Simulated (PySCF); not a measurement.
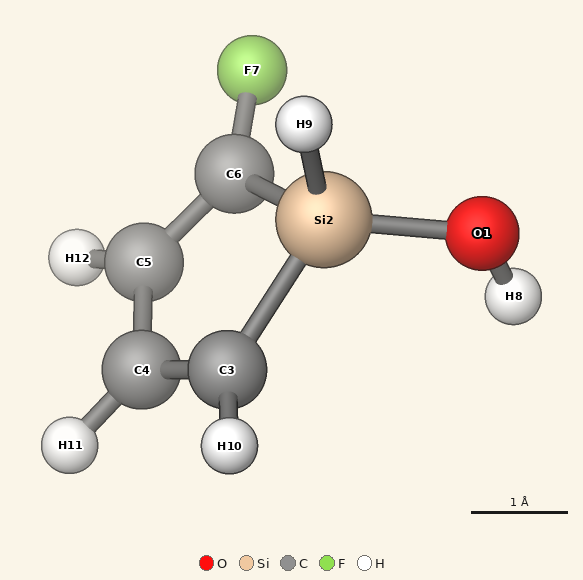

*The input geometry (ball-and-stick view, seen at a tilt; atoms are numbered from 1 in the order of the input).*

Bond lengths as drawn: C–C 1.34 to 1.48 Å, C–F 1.33 Å, C–H 1.09 to 1.10 Å, C–Si 1.87 to 1.90 Å, H–O 0.96 Å, H–Si 1.49 Å and O–Si 1.66 Å.

**C₄H₅FOSi: core-level calculation**

C₄H₅FOSi, computed with delta-SCF UKS PBE0, pcX-2 on the ionised atom, pcseg-1 elsewhere, spin-free X2C (PySCF 2.14.0).

Figures and captions count atoms from 1; the log counts them from 0 in places.

### The input
```
{"job": {"kind": "xps", "xc": "PBE0"}, "charge": 0, "multiplicity": 1}
O      2.196910    -1.261486    -0.111919
Si     0.628451    -0.977390     0.358506
C     -0.654597    -0.725691    -0.975380
C     -1.223423     0.481272    -0.763188
C     -0.725787     1.316210     0.354876
C      0.268152     0.754090     1.062717
F      0.849504     1.338488     2.104203
H      2.550644    -0.693494    -0.802771
H      0.321394    -2.049012     1.340532
H     -0.985564    -1.387731    -1.777720
H     -2.041498     0.870707    -1.380168
H     -1.147010     2.301864     0.571422
```

The first line tells a small driver script what to run in PySCF; the rest is the geometry in Å.

Run as:
```bash
OMP_NUM_THREADS=1 python <driver script> task.json out
```

### Output
```
ground state, core basis on atom 0 (O), 158 functions
  cycle   1  E = -620.09401537  |g| = 8.15e-01
  cycle   2  E = -619.88961676  |g| = 1.31e+00
  cycle   3  E = -620.21296371  |g| = 1.24e-01
  cycle   4  E = -620.21629983  |g| = 4.21e-02
  cycle   5  E = -620.21670485  |g| = 8.18e-03
  cycle   6  E = -620.21671621  |g| = 4.41e-03
  cycle   7  E = -620.21672059  |g| = 9.63e-04
  cycle   8  E = -620.21671957  |g| = 5.17e-04
  cycle   9  E = -620.21672134  |g| = 9.84e-05
  E(ground) = -620.21677019 Eh
hole in O 1s of atom 0
  cycle   1  E = -599.63192484  |g| = 2.23e+00
[... 110 cycles left out ...]
  cycle   6  E = -620.23722051  |g| = 2.34e-04
  E(ground) = -620.23728317 Eh
hole in F 1s of atom 6
  cycle   1  E = -593.88956422  |g| = 2.60e+00
  cycle   2  E = -593.78027966  |g| = 2.12e+00
  cycle   3  E = -594.66699621  |g| = 5.22e-01
  cycle   4  E = -594.70619043  |g| = 4.32e-01
  cycle   5  E = -594.80444235  |g| = 2.68e-02
  cycle   6  E = -594.80465846  |g| = 1.46e-02
  cycle   7  E = -594.80477016  |g| = 2.10e-03
  cycle   8  E = -594.80477252  |g| = 7.17e-04
  cycle   9  E = -594.80477260  |g| = 3.40e-04
  E(ion) = -594.80478166 Eh   <S^2> = 0.7556   hole on atom = 1.000   binding energy = 692.054 eV
```

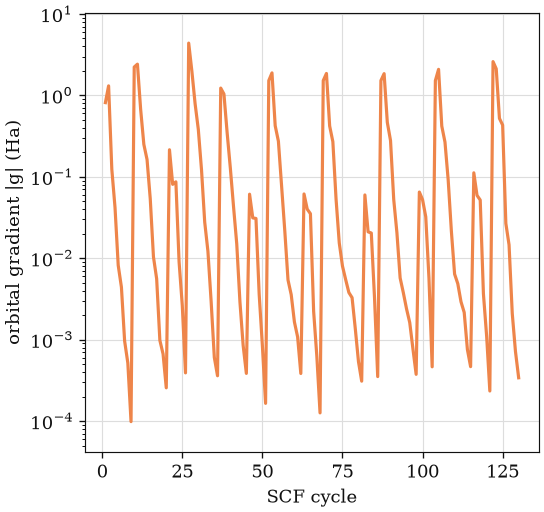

*Convergence of the self-consistent field: orbital gradient |g| against the SCF cycle.*

All cycles printed in the log are drawn one after another.

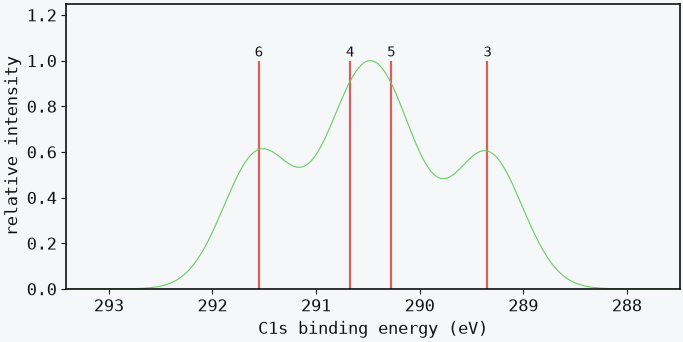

*C1s binding energies by ΔSCF of the atoms computed, labelled by atom number, with a Gaussian envelope of 0.8 eV full width.*

They run from 289.35 eV (atom 3) to 291.55 eV (atom 6).

### Summary

```tsv
quantity	value
outcome	converged
hardware	1 CPU thread, shared host
wall time	68 s
peak memory	0.67 GiB
```

Hardware: one thread of Arm Neoverse V1. The machine was shared with other jobs.
